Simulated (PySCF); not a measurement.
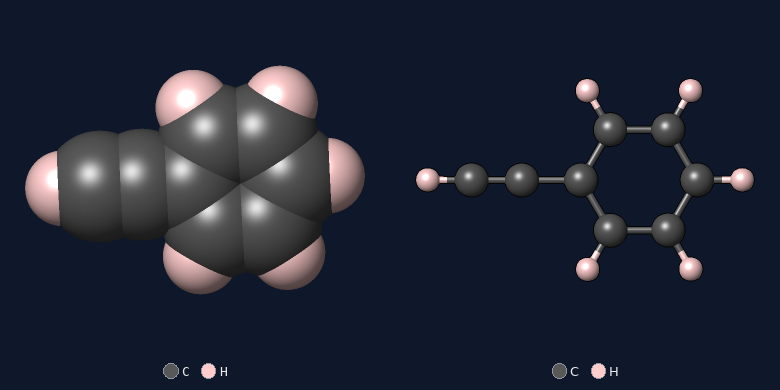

Two views of one molecule.

The computed structure is the end point of a GFN2-xTB optimisation. No frequency run is at hand to confirm it as a minimum.

Question: Which formula does it have?

Answer: C₈H₆, 14 atoms: 8 carbon and 6 hydrogen.

Question: How many sets of symmetry-equivalent atoms are there?

Answer: 10: 1 C, 1 C, 1 C, 2 C, 2 C, 1 C, 1 H, 2 H, 2 H, 1 H.

More results for the same structure follow; atom numbers are the same in all pictures, views and colours differ.

**Electronic properties**

No frequency run is at hand to confirm it as a minimum. Properties computed with PBE0/pcSseg-1, gas phase (PySCF 2.14.0).

Computed properties:

- dipole moment: 0.69 D
- HOMO energy (Kohn–Sham orbital): −6.93 eV
- LUMO energy (Kohn–Sham orbital): −1.02 eV
- HOMO–LUMO gap: 5.91 eV

**NMR shielding**

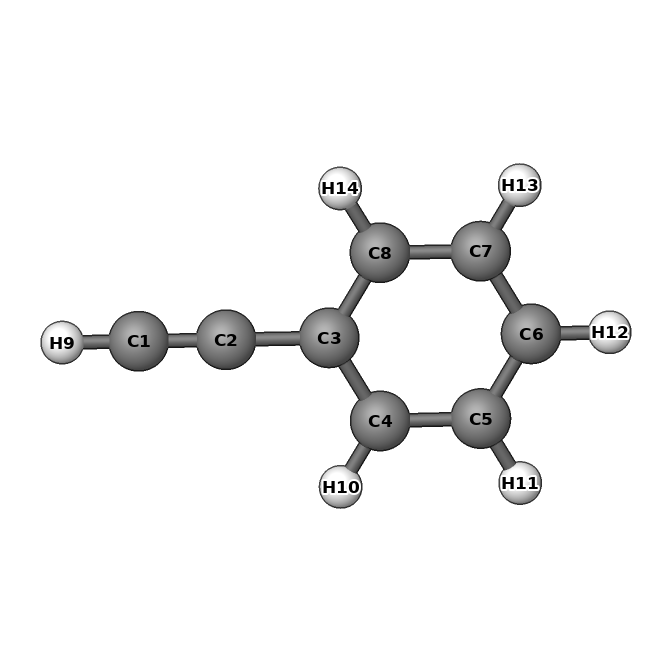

No frequency run is at hand to confirm it as a minimum. Method: GIAO PBE0/pcSseg-1 NMR shielding, non-relativistic, gas phase (PySCF 2.14.0). Principal shieldings σ11 ≤ σ22 ≤ σ33, span Ω = σ33 − σ11, skew κ = 3(σiso − σ22)/Ω.

Question: Which C atom has the most anisotropic shielding?

Answer: C2, with a span of 310 ppm.

Give the shielding tensors of the C atoms.

```csv
atom,σ11,σ22,σ33,σiso,Ω,κ
C1,39.4,49.9,209.4,99.6,169.9,0.88
C2,−10.7,4.4,299.3,97.7,310.0,0.90
C3,−41.6,48.0,173.6,60.0,215.2,0.17
"C4, C8",−61.2,33.6,169.6,47.3,230.7,0.18
"C5, C7",−57.9,38.1,179.2,53.1,237.1,0.19
C6,−56.9,36.1,179.4,52.9,236.3,0.21
```

Shieldings and span in ppm.

**Charges**

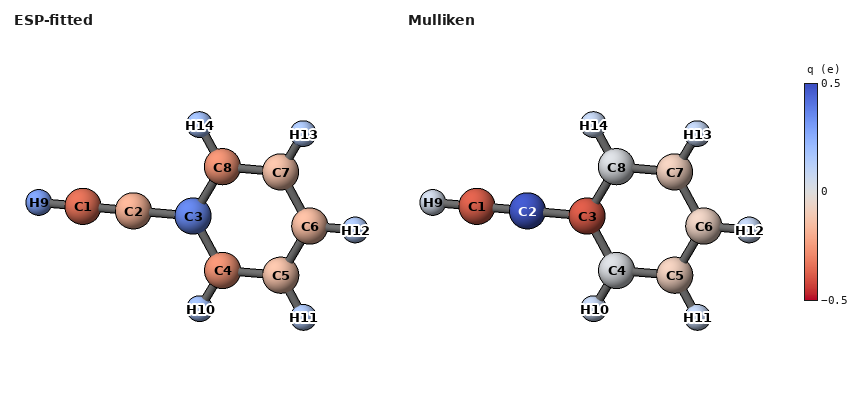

Atomic charges of one calculation by 2 schemes, on one colour scale. No frequency run is at hand to confirm it as a minimum. Method: PBE0/pcSseg-1 (PySCF 2.14.0).

Question: Which scheme gives the most polar picture (largest mean size of the charges)?

Answer: The ESP-fitted charges are the largest in size here.

Question: On which atom do the schemes disagree most?

Answer: On C3 (from −0.38 to 0.36 e).

List the charges (e), one line for each set of equivalent atoms.

```
    atom  ESP-fitted  Mulliken
      C1       −0.33     −0.37
      C2       −0.18      0.47
      C3        0.36     −0.38
  C4, C8       −0.26      0.02
  C5, C7       −0.13     −0.08
      C6       −0.15     −0.07
      H9        0.28      0.05
H10, H14        0.18      0.08
H11, H13        0.15      0.09
     H12        0.15      0.09
```

Mulliken values depend strongly on the basis set and can even reverse the polarity of a bond.

Run time: the PBE0/pcSseg-1 NMR shielding run behind this (14 atoms in its input) took 17 s of wall time on one thread (processor not recorded).
